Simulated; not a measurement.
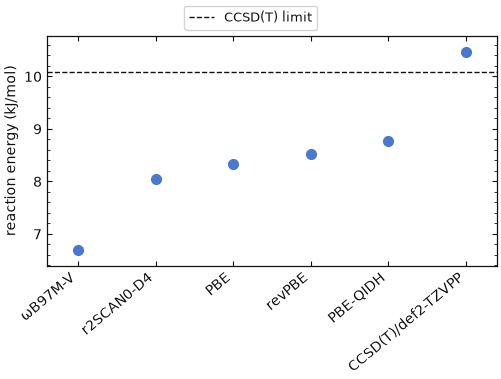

Electronic reaction energy of CH₅BrOSi (OC([SiH3])Br) + HCl (Cl) → CH₅ClOSi (OC([SiH3])Cl) + HBr (Br) (SMILES in brackets) at several levels (functionals in def2-TZVPP unless a basis is named), isolated molecules at PBE0-D4 triple-zeta geometries, minima by their frequencies, no zero-point or thermal terms. The line is frozen-core CCSD(T) at the basis limit (MP2 extrapolated from triple and quadruple zeta, plus CCSD(T) less MP2 in a smaller set). PBE-QIDH holds a correlation term that converges slowly with the basis, so part of the distance to the limit is basis error. No dispersion term is added to PBE, revPBE and PBE-QIDH. The distance of CCSD(T)/def2-TZVPP to the limit includes basis error.

Q: What range do the values span, the line included?

A: From 6.7 kJ/mol (ωB97M-V) to 10.5 kJ/mol (CCSD(T)/def2-TZVPP).

Q: What do zero-point energy and temperature add?

A: Zero-point change −0.8 kJ/mol; at 298.15 K and 1 bar the CCSD(T) limit plus thermal terms gives an enthalpy of reaction of 8.9 and a free energy of 8.7 kJ/mol (harmonic PBE0-D4 modes, ideal gas).

Known limits of this run: no scalar relativity up to krypton; outer-core shells are correlated without core-valence functions, which makes the correlated values less sure.
